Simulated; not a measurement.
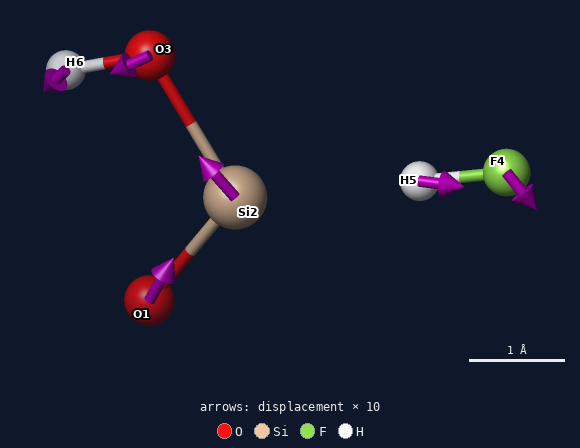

This is a relaxation of SiH$_{2}$O$_{2}$F (charge −1). The starting structure is drawn; purple arrows show the displacements, 10 times their true length. The two geometries are superimposed by the best rigid fit.

The picture is a ball-and-stick view, seen at a tilt.

Level of theory: RKS PBE0-D4/def2-TZVPD. Set-up: force threshold 0.005 eV/Å; at most 200 steps.

Question: What happened in the run?

Answer: After 6 accepted moves (7 points after the start) the energy has fallen by 0.093 eV. The largest force component goes from 1.8 to 0.0036 eV/Å. The line search rejected the trial step at point 2 of the run, counted from 0. Si2 moves most after the best rigid fit: 0.060 Å. Largest moves by element: Si 0.060 Å, O 0.057 Å, F 0.052 Å, H 0.051 Å. Some distances before and after: Si2–H5 2.119 → 2.198 Å, Si2–O3 1.755 → 1.700 Å, O1–Si2 1.596 → 1.553 Å, F4–H5 1.004 → 0.977 Å. The run took 24 s on 2 threads of Arm Neoverse V2, with other jobs on the host.
